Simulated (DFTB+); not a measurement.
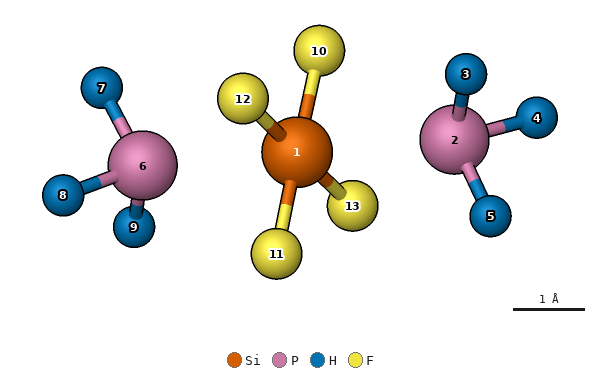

Fig. 1: The structure (ball-and-stick view, seen at a tilt; atoms are numbered from 1 in the order of the input). Sticks are drawn by distance; a stretched bond gets none, so the picture shows separate pieces.

# Single-point calculation of SiP₂H₆F₄

The run: single-point calculation of SiP₂H₆F₄ (trans-Si(PH3)2F4). Method and program: GFN1-xTB, R-SCC, dispersion built in (DFTB+ 25.1).

The geometry comes from this level: GFN2-xTB.

## The program's output
```
|  DFTB+ development version (commit: a23bfb2)

Reading input file 'dftb_in.hsd'
Parser version: 14

--------------------------------------------------------------------------------

Processed input in HSD format written to 'dftb_pin.hsd'

Starting initialization...
--------------------------------------------------------------------------------
OpenMP threads:              1
Chosen random seed:          498187159
Current stacksize:           unlimited
Mode:                        Static calculation
Self consistent charges:     Yes
SCC-tolerance:                 0.100000E-01
Max. scc iterations:                    100
Shell resolved Hubbard:      Yes
Spin polarisation:           No
Nr. of up electrons:            24.000000
Nr. of down electrons:          24.000000
Periodic boundaries:         No
Electronic solver:           Relatively robust
Mixer:                       Broyden mixer
Mixing parameter:                  0.200000
Nr. of chrg. vec. in memory:            100
Max. SCC-cycles:                        100
tblite library version:      0.3.0
-> parametrization:          GFN1-xTB
-> repulsion:                Yes
-> dispersion:               Yes
-> halogen bonding:          Yes
-> electrostatics:           Yes
   -> isotropic:             Yes
   -> anisotropic:           No
   -> third-order:           Yes
Electronic temperature:              0.950045E-03 H      0.258520E-01 eV
Initial charges:             Set automatically (system chrg:   0.000E+00)
Included shells:            Si:  s, p, d
                             P:  s, p, d
                             H:  s, s2
                             F:  s, p
Extra options:
                             Mulliken analysis

--------------------------------------------------------------------------------

***  Geometry step: 0

 iSCC Total electronic   Diff electronic      SCC error
    1   -0.31059198E+02    0.00000000E+00    0.12706425E+01
    2   -0.31211772E+02   -0.31059198E+02    0.10155201E+01
    3   -0.31143011E+02   -0.15257459E+00    0.98913710E+00
    4   -0.31296273E+02    0.68761123E-01    0.51583192E+00
    5   -0.31306348E+02   -0.15326226E+00    0.79792536E-01
    6   -0.31303572E+02   -0.10075208E-01    0.85526621E-01
    7   -0.31308357E+02    0.27762959E-02    0.23185576E-01
    8   -0.31308533E+02   -0.47849489E-02    0.15113664E-01
    9   -0.31308663E+02   -0.17630864E-03    0.41796684E-02

Total Energy:                      -31.2152974223 H         -849.4115 eV
Extrapolated to 0K:                -31.2152974223 H         -849.4115 eV
Total Mermin free energy:          -31.2152974223 H         -849.4115 eV
Force related energy:              -31.2152974223 H         -849.4115 eV

--------------------------------------------------------------------------------
--------------------------------------------------------------------------------
--------------------------------------------------------------------------------
Missing                                +       0.01 (100.0%)       0.01 (100.0%)
Total                                  =       0.01 (100.0%)       0.01 (100.0%)
--------------------------------------------------------------------------------
```

## File detailed.out
```
Fermi distribution function

Calculation with static geometry

********************************************************************************
 iSCC Total electronic   Diff electronic      SCC error
    9   -0.31308663E+02   -0.17630864E-03    0.41796684E-02
********************************************************************************

 Total charge:    -0.00000000

 Atomic gross charges (e)
 Atom           Charge
    1       0.66034490
    2       0.05233549
    3       0.07251065
    4       0.07301615
    5       0.07260618
    6       0.05637144
    7       0.07621618
    8       0.07667101
    9       0.07625757
   10      -0.30372789
   11      -0.30467495
   12      -0.30377597
   13      -0.30415075

Nr. of electrons (up):     48.00000000
Atom populations (up)
 Atom       Population
    1       3.33965510
    2       4.94766451
    3       0.92748935
    4       0.92698385
    5       0.92739382
    6       4.94362856
    7       0.92378382
    8       0.92332899
    9       0.92374243
   10       7.30372789
   11       7.30467495
   12       7.30377597
   13       7.30415075

l-shell populations (up)
 Atom Sh.   l       Population
    1   1   0       0.78172401
    1   2   1       1.22414397
    1   3   2       1.33378712
    2   1   0       1.73204793
    2   2   1       3.11196781
    2   3   2       0.10364877
    3   1   0       0.92343597
    3   2   0       0.00405338
    4   1   0       0.92297161
    4   2   0       0.00401224
    5   1   0       0.92328792
    5   2   0       0.00410590
    6   1   0       1.72979755
    6   2   1       3.10496263
    6   3   2       0.10886839
    7   1   0       0.92005153
    7   2   0       0.00373228
    8   1   0       0.91959152
    8   2   0       0.00373747
    9   1   0       0.91995553
    9   2   0       0.00378690
   10   1   0       1.76263609
   10   2   1       5.54109180
   11   1   0       1.76309334
   11   2   1       5.54158161
   12   1   0       1.76281886
   12   2   1       5.54095711
   13   1   0       1.76261884
   13   2   1       5.54153191

Orbital populations (up)
 Atom Sh.   l   m       Population  Label
    1   1   0   0       0.78172401  s
    1   2   1  -1       0.42442498  p_y
    1   2   1   0       0.37529348  p_z
    1   2   1   1       0.42442551  p_x
    1   3   2  -2       0.26806163  d_xy
    1   3   2  -1       0.21428689  d_yz
    1   3   2   0       0.21433878  d_z2
    1   3   2   1       0.33434523  d_xz
    1   3   2   2       0.30275459  d_x2-y2
    2   1   0   0       1.73204793  s
    2   2   1  -1       0.93961545  p_y
    2   2   1   0       1.23283106  p_z
    2   2   1   1       0.93952129  p_x
    2   3   2  -2       0.01374238  d_xy
    2   3   2  -1       0.03082457  d_yz
    2   3   2   0       0.03123489  d_z2
    2   3   2   1       0.01688797  d_xz
    2   3   2   2       0.01095896  d_x2-y2
    3   1   0   0       0.92343597  s
    3   2   0   0       0.00405338  s2
    4   1   0   0       0.92297161  s
    4   2   0   0       0.00401224  s2
    5   1   0   0       0.92328792  s
    5   2   0   0       0.00410590  s2
    6   1   0   0       1.72979755  s
    6   2   1  -1       0.94066469  p_y
    6   2   1   0       1.22420770  p_z
    6   2   1   1       0.94009024  p_x
    6   3   2  -2       0.01484426  d_xy
    6   3   2  -1       0.03276586  d_yz
    6   3   2   0       0.03258590  d_z2
    6   3   2   1       0.01704623  d_xz
    6   3   2   2       0.01162614  d_x2-y2
    7   1   0   0       0.92005153  s
    7   2   0   0       0.00373228  s2
    8   1   0   0       0.91959152  s
    8   2   0   0       0.00373747  s2
    9   1   0   0       0.91995553  s
    9   2   0   0       0.00378690  s2
   10   1   0   0       1.76263609  s
   10   2   1  -1       1.90398464  p_y
   10   2   1   0       1.85068502  p_z
   10   2   1   1       1.78642214  p_x
   11   1   0   0       1.76309334  s
   11   2   1  -1       1.90422494  p_y
   11   2   1   0       1.85105088  p_z
   11   2   1   1       1.78630578  p_x
   12   1   0   0       1.76281886  s
   12   2   1  -1       1.78644848  p_y
   12   2   1   0       1.85055771  p_z
   12   2   1   1       1.90395092  p_x
   13   1   0   0       1.76261884  s
   13   2   1  -1       1.78630744  p_y
   13   2   1   0       1.85126008  p_z
   13   2   1   1       1.90396439  p_x

Fermi level:                        -0.3260051028 H           -8.8711 eV
Band energy:                       -27.0988831623 H         -737.3981 eV
TS:                                  0.0000000000 H            0.0000 eV
Band free energy (E-TS):           -27.0988831623 H         -737.3981 eV
Extrapolated E(0K):                -27.0988831623 H         -737.3981 eV
Input / Output electrons (q):     48.0000000000     48.0000000000

Energy H0:                         -31.4113198640 H         -854.7455 eV
Energy SCC:                          0.1026566629 H            2.7934 eV
Total Electronic energy:           -31.3086632011 H         -851.9521 eV
Repulsive energy:                    0.0986642926 H            2.6848 eV
Halogen correction energy:           0.0000000000 H            0.0000 eV
Total energy:                      -31.2152974223 H         -849.4115 eV
Extrapolated to 0:                 -31.2152974223 H         -849.4115 eV
Total Mermin free energy:          -31.2152974223 H         -849.4115 eV
Force related energy:              -31.2152974223 H         -849.4115 eV

Non-constrained calculation

SCC converged

Dipole moment:   -0.01526103    0.00397986   -0.09707713 au
Dipole moment:   -0.03878967    0.01011581   -0.24674547 Debye
```

## File band.out
```
 KPT            1  SPIN            1  KWEIGHT    1.0000000000000000
     1    -21.4814  2.00000
     2    -21.3686  2.00000
     3    -21.2691  2.00000
     4    -21.2038  2.00000
     5    -20.9119  2.00000
     6    -20.9084  2.00000
     7    -14.9939  2.00000
     8    -14.5036  2.00000
     9    -14.4902  2.00000
    10    -14.3818  2.00000
    11    -14.3777  2.00000
    12    -14.0155  2.00000
    13    -13.9859  2.00000
    14    -13.6371  2.00000
    15    -13.6366  2.00000
    16    -13.2458  2.00000
    17    -13.2433  2.00000
    18    -12.6707  2.00000
    19    -12.6627  2.00000
    20    -12.4536  2.00000
    21    -12.4514  2.00000
    22    -12.4093  2.00000
    23    -12.2698  2.00000
    24    -12.1271  2.00000
    25     -5.6150  0.00000
    26     -5.5686  0.00000
    27     -5.5243  0.00000
    28     -5.4896  0.00000
    29     -4.0850  0.00000
    30     -3.8807  0.00000
    31     -2.8490  0.00000
    32     -2.6070  0.00000
    33     -2.5916  0.00000
    34     -2.5768  0.00000
    35     -2.4849  0.00000
    36     -2.4763  0.00000
    37     -1.9451  0.00000
    38     -1.9271  0.00000
    39     -1.8505  0.00000
    40     -1.8091  0.00000
    41      2.7101  0.00000
    42      3.1964  0.00000
    43      8.8992  0.00000
    44      8.9575  0.00000
    45      9.5205  0.00000
    46      9.5372  0.00000
    47     11.3065  0.00000
    48     12.7513  0.00000
    49     13.2843  0.00000
    50     32.8951  0.00000
    51     34.1751  0.00000
    52     35.0438  0.00000
    53     35.4189  0.00000
    54     38.8855  0.00000
    55     43.7472  0.00000
```

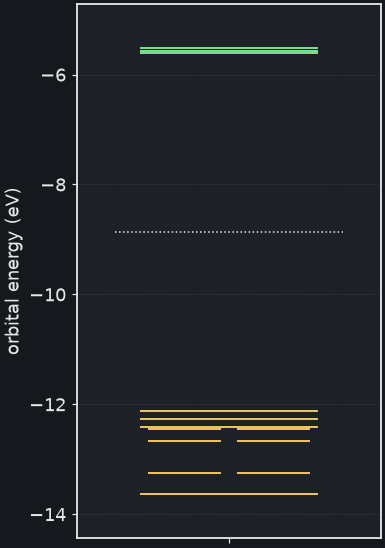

Fig. 2: Orbital energies near the frontier; the dotted line parts filled from empty levels, and levels within 0.02 eV of each other stand side by side. Highest filled −12.13 eV, lowest empty −5.62 eV, 6.51 eV apart.

The run was set up as follows.

## The input (dftb_in.hsd)
```
Geometry = {
  TypeNames = {
    "Si" "P" "H" "F"
  }
  TypesAndCoordinates [Angstrom] = {
    1 0.008890 -0.000560 -0.021330
    2 -0.010430 -0.012900 2.560760
    3 0.393490 1.096290 3.283090
    3 0.761630 -0.933520 3.246300
    3 -1.181440 -0.237900 3.262820
    2 0.012250 0.013300 -2.552180
    3 1.147680 0.342190 -3.269120
    3 -0.853750 0.865650 -3.210930
    3 -0.311750 -1.128900 -3.260740
    4 1.637250 -0.010330 0.009570
    4 -1.621370 0.007610 -0.027220
    4 0.016850 1.628350 -0.010720
    4 0.000710 -1.629310 -0.010300
  }
}

Hamiltonian = xTB {
  Method = "GFN1-xTB"
  SCCTolerance = 0.01
  Filling = Fermi {
    Temperature [K] = 300
  }
}

Options = {
  WriteResultsTag = Yes
}

InputVersion = 25.1
```

Command:
```bash
dftb+ > output.log
```

## Key numbers

```tsv
quantity	value
outcome	converged
Mermin free energy	−31.215297 hartree
basis functions	55
HOMO	−12.13 eV
LUMO	−5.62 eV
dipole moment	0.25 D
hardware	1 thread of Intel Xeon (Granite Rapids), 32 GiB of memory available, shared host
peak memory	0.071 GiB
```

Settings chosen away from the usual ones: scf_conv. These settings are looser than, or depart from, a standard set-up, so the numbers are not reference values for this system.

Time and hardware: the DFTB+ run behind this (13 atoms in its input) took 0.04 s on one thread of Intel Xeon 6975P-C (Granite Rapids). The machine was shared with other jobs.
